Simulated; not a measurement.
## Electronic structure of FH$_{5}$Si$_{2}$ (SMILES F[SiH2][SiH3]) in real space

| atom | x (Å) | y (Å) | z (Å) |
| --- | --- | --- | --- |
| F | 0.5967 | 0.5251 | 1.0191 |
| Si | -0.5924 | -0.6139 | 1.0231 |
| Si | -0.5030 | -1.8106 | 3.0455 |
| H | -0.3763 | -1.5243 | -0.1554 |
| H | -1.9152 | 0.0860 | 0.8653 |
| H | -1.5913 | -2.8528 | 3.0368 |
| H | -0.7185 | -0.8890 | 4.2148 |
| H | 0.8280 | -2.4954 | 3.1954 |

Geometry: PBE-D3(BJ)/def2-SVP.

Computed with an electronic-structure code, isolated molecule in a Gaussian basis; Kohn-Sham density functional theory, functional PBE0.

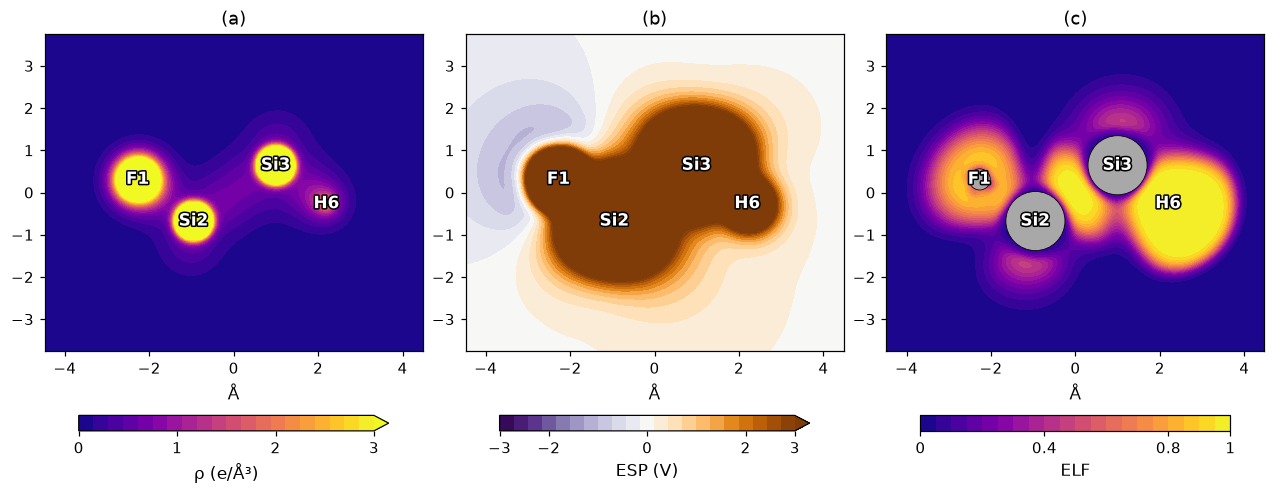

Figure 1. (a) total electron density; (b) molecular electrostatic potential; (c) electron localisation function on the plane of atoms Si2, Si3 and H6. Grey discs cover the atomic cores in the ELF map.

### Interpret the plot.

The section cuts through F, Si and H sites.
Si–F (1.65 Å): the density is about 1.1 e/Å³ at the midpoint; the ELF peaks at about 0.85 in the valence shell of F, 0.6 Å from its nucleus, and is about 0.55 at the midpoint.
Si–Si (2.35 Å): the density is about 0.64 e/Å³ at the midpoint; the ELF peaks at about 1 between the atoms, as expected for a covalent bond.
Si–H (1.51 Å): ρ at the midpoint is about 0.77 e/Å³; the ELF climbs to about 1 towards the hydrogen, as it does in any bond to H.
The ELF also peaks beside F1, away from the bonds: lone-pair regions.
In this plane, outside the dense part of the molecule, the potential is most negative (−1.0 V) near F1.

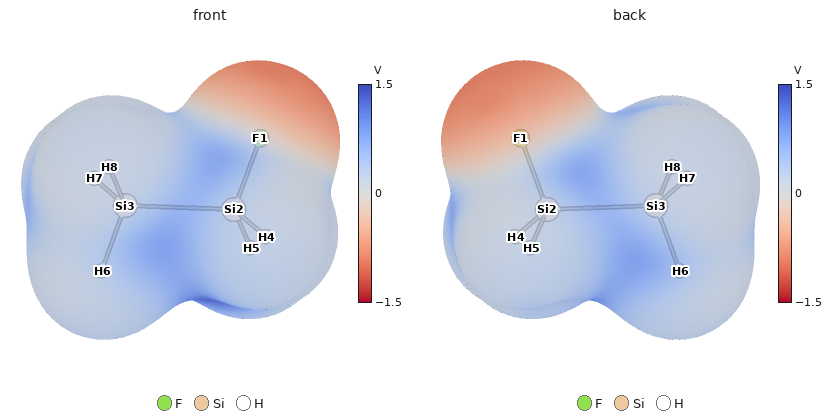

Figure 2. The electrostatic potential painted on the density surface at 0.001 e/bohr³, seen from the front and from behind; the colour scale runs from red (negative) to blue (positive).

### Which sites attract a positive test charge, and which a negative one?

A positive charge is drawn to the negative regions and a negative charge to the positive ones. The most negative region (about −0.9 V) lies over F1, the most positive (about +1.2 V) over Si2.

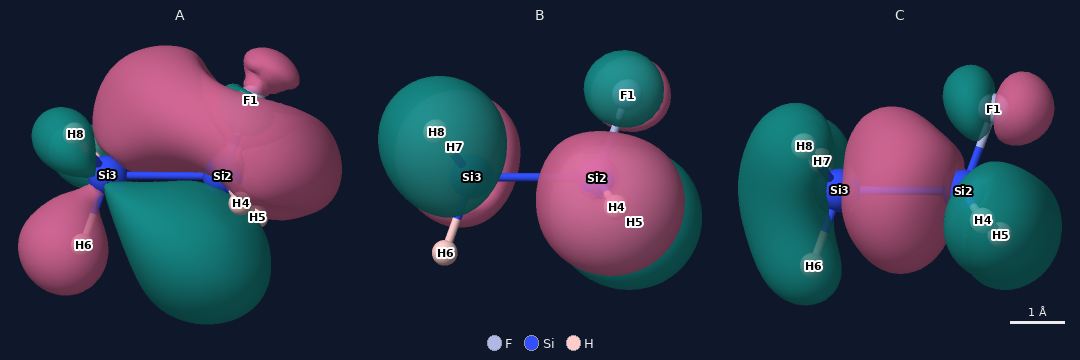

Figure 3. Three frontier orbitals at ±0.06 Å⁻³ᐟ² (teal and pink are the two phases), in no order.

### Which picture is the HOMO−1, the HOMO and the LUMO?

B is the HOMO−1 (−9.61 eV). By Hirshfeld shares it lies mainly on Si2 (about 25 %), H4 (about 20 %), H5 (about 20 %), Si3 (about 15 %), H8 (about 10 %) and H7 (about 10 %). C is the HOMO (−8.46 eV). It lies mainly on Si3 (about 35 %), Si2 (about 35 %), F1 (about 5 %), H4 (about 5 %) and H5 (about 5 %). A is the LUMO (−0.85 eV). Its weight (Hirshfeld) is mainly on Si2 (about 50 %), Si3 (about 20 %) and F1 (about 10 %).

### What is the HOMO–LUMO gap?

7.61 eV between the orbital energies.

The run behind this (8 atoms in its input) needed 12 s of wall time on one thread of Intel Xeon at 2.5 GHz (Skylake/Cascade Lake). Launch command: `dft run input.yaml --threads 1 --pin off --max-ram 2610MiB --events-out events.jsonl --progress --plain --runs-dir runs`. The host was shared, so the time is rough. The program was a development build.
